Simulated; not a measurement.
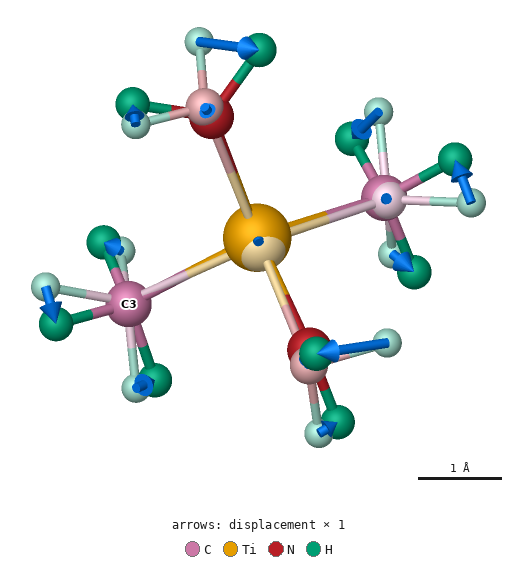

This is a relaxation of C2H10N2Ti (coarse preliminary run). The starting structure is drawn faded, the final one solid; blue arrows show the displacements, at their true length. The two geometries are superimposed by the best rigid fit.

Style: ball-and-stick. Shown face on.

The start comes from a force field.

The calculation used an electronic-structure code, RKS PBE-D4/def2-SVP. (force threshold 0.03 eV/Å; at most 200 steps)

What did the optimiser do to the structure, and how much energy did it gain?

Answer. The energy falls by 1.483 eV in 17 accepted moves (18 points after the start). Largest force component: 8.3 eV/Å at the start, 0.019 eV/Å at the end. The line search rejected the trial step at point 15 of the run, counted from 0. The forces were under the threshold at step 14 (counted from 0), but the run went on from there. An H atom moves most after the best rigid fit: 1.09 Å. Largest moves by element: H 1.09 Å, N 0.30 Å, C 0.10 Å, Ti 0.09 Å. Near-neighbour distances that change, for instance: N–Ti 2.100 → 1.878 Å, N–Ti 2.068 → 1.878 Å, H–N 0.922 → 1.027 Å, C–H 1.180 → 1.112 Å. Among the angles between lasting bonds that change: Ti–N–H 105.3° → 130.8°, Ti–N–H 103.9° → 125.6°, Ti–N–H 107.0° → 124.6°. Among other motions, groups turn about C–Ti by about 30°, C–Ti by about 20°.

Cost: the run behind this (15 atoms in its input) needed 35 s on 4 threads of Arm Neoverse V2. Launch command: `dft run in.yaml --threads 4 --pin off --events-out ev --progress --plain --max-ram 11315MiB`. The host was shared, so the time is rough. The program was a development build.
